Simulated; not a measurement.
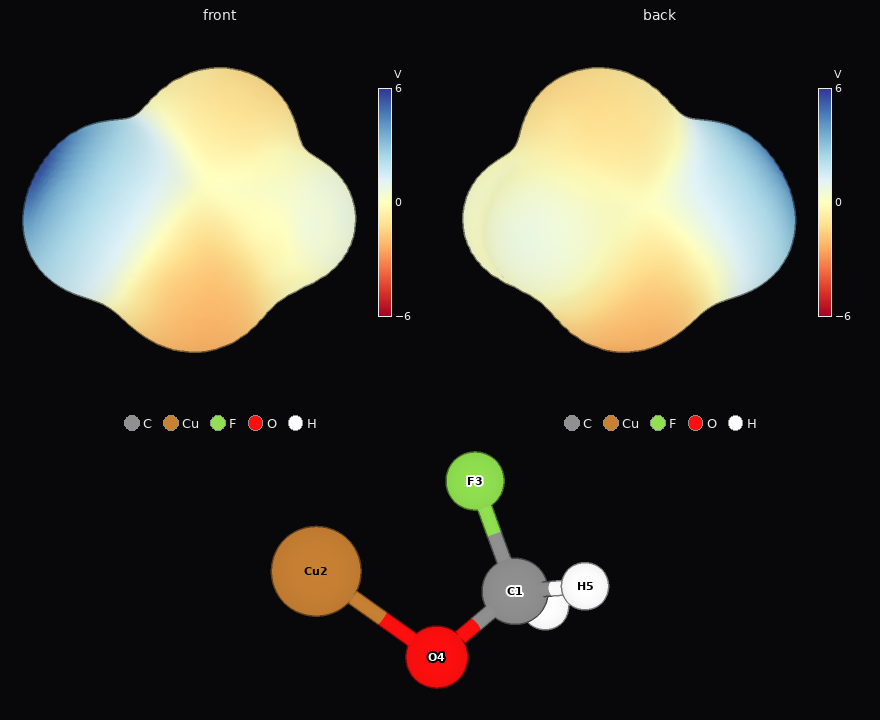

Figure 1: CH$_{2}$CuFO (SMILES FC[O][Cu]). The electrostatic potential painted on the density surface at 0.004 e/bohr³, seen from the front and from behind; red is negative and blue positive. The bare structure is drawn below in the same view.

Geometry: PBE0-D3(BJ)/def2-SVP.

Level of theory: isolated molecule in a Gaussian basis; Kohn-Sham density functional theory, functional PBE0.

```yaml
atoms:
  - { symbol: C, position_ang: [-0.9755, -1.7643, 1.3973] }
  - { symbol: Cu, position_ang: [-1.6288, -3.4807, -0.3794] }
  - { symbol: F, position_ang: [-2.3739, -1.7181, 1.0135] }
  - { symbol: O, position_ang: [-0.3554, -2.7125, 0.7174] }
  - { symbol: H, position_ang: [-1.0122, -1.9311, 2.4973] }
  - { symbol: H, position_ang: [-0.6137, -0.7323, 1.1893] }
```

Which sites attract a positive test charge, and which a negative one?

A positive charge is drawn to the negative regions and a negative charge to the positive ones. The most negative region (about −2.2 V) lies over O4, the most positive (about +5.4 V) over Cu2. O4 is a likely acceptor of a hydrogen bond.

Cost: the run behind this (6 atoms in its input) took 21 s of wall time on one thread of AMD EPYC (Zen 3). Launch command: `dft run input.yaml --threads 1 --pin off --max-ram 2610MiB --events-out events.jsonl --progress --plain --runs-dir runs`. The host was shared, and the program was a development build.
